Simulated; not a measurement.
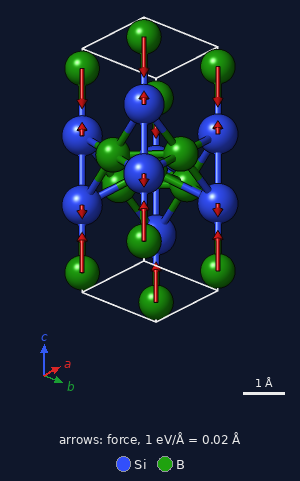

Starting geometry of crystalline Si₂B₅ (a generated structure, set up in P6/mmm) (coarse preliminary run) with the computed forces as red arrows. The picture is a ball-and-stick view of the cell of the calculation, seen from a free direction.

Method: DFT PBE, scalar-relativistic, plane waves, PAW. (plane-wave cutoff 420 eV; k-point mesh 6 × 6 × 4; occupations gaussian; smearing width 0.1 eV; no spin polarisation; cell and atoms relaxed; force threshold 0.04 eV/Å; at most 70 steps)

Is this structure relaxed? If not, where do the atoms go?

It isn't relaxed: the largest force vector, on B atoms, is 52.66 eV/Å. The final displacements follow the starting forces only in part (cosine between the two patterns 0.54). Over 11 accepted moves (13 points after the start) the energy falls by 3041 meV per atom. The largest force component goes from 53 to 0.04 eV/Å. The pressure goes from 158.63 to −0.05 GPa. At 2 points the geometry stayed and the basis and grid were re-selected for the new cell (energy shift of 40.3 meV per atom at most each time). The largest moves relative to the cell, 0.37 Å, are those of Si atoms. By element the largest moves are Si 0.37 Å, B 0.09 Å. Cell: a = b 3.347 → 3.432 Å (+2.5 %), c 6.214 → 8.460 Å (+36.1 %). Volume +43.1 %. Among the contacts that change: Si–Si 1.770 → 3.140 Å, B–Si 2.725 → 3.435 Å, B–B 1.005 → 1.549 Å, B–Si 1.893 → 2.326 Å. Near contacts open: Si–Si (1.77 → 3.14 Å). The space group stays P6/mmm (No. 191). The run took 34 s on 1 thread of Arm Neoverse V1 (shared host), peak memory 0.34 GiB.
